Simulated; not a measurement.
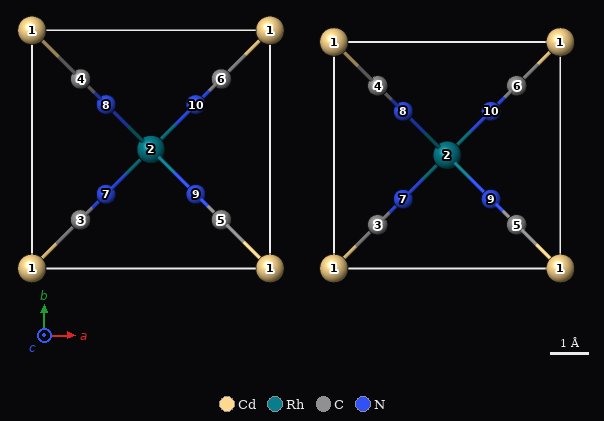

Two geometries of solid CdRhC₄N₄ (a generated structure, set up in P-43m) (coarse preliminary run), drawn at one scale. One is the start of a relaxation, the other its converged end. A ball-and-stick model of the cell of the calculation, seen along the c axis.

Method: DFT PBE, scalar-relativistic, plane waves, PAW. Settings: plane-wave cutoff 420 eV; k-point mesh 4 × 4 × 4; occupations gaussian; smearing width 0.1 eV; collinear spin; cell and atoms relaxed; force threshold 0.04 eV/Å; at most 70 steps.

**Which of the two is the end point?**

The left one is the relaxed one. The largest moves relative to the cell, 0.12 Å, are those of C3, C4, C5 and C6. C4 goes along [1 −1 −1]. Largest moves by element: C 0.12 Å, N 0.06 Å. Rh and Cd stay in place. Cell: a = b = c 5.980 → 6.286 Å (+5.1 %). Volume +16.2 %. Among the contacts that change: Cd1–C3 2.001 → 2.224 Å, Rh2–N10 2.008 → 2.052 Å. The space group stays P-43m (No. 215). After 4 accepted moves (6 points after the start) the energy has fallen by 1.130 eV per cell of the calculation. The largest force component goes from 1.7 to 0.013 eV/Å. The pressure goes from 6.65 to 0.08 GPa. The SCF was repeated twice at an unchanged geometry on a basis and grid sized afresh for the cell, which shifted the energy by 0.102 eV per cell of the calculation at most.

Time and hardware: the PBE cell relaxation behind this (10 atoms in its input) took 2 min of wall time on one thread of Intel Xeon Platinum 8259CL (Skylake/Cascade Lake), with a peak memory of 0.64 GiB. The command was `dft run input.yaml --threads 1 --pin off --max-ram 2560MiB --backend cpu --events-out ev --progress --plain --runs-dir out`. The host was shared, and the program was a development build.
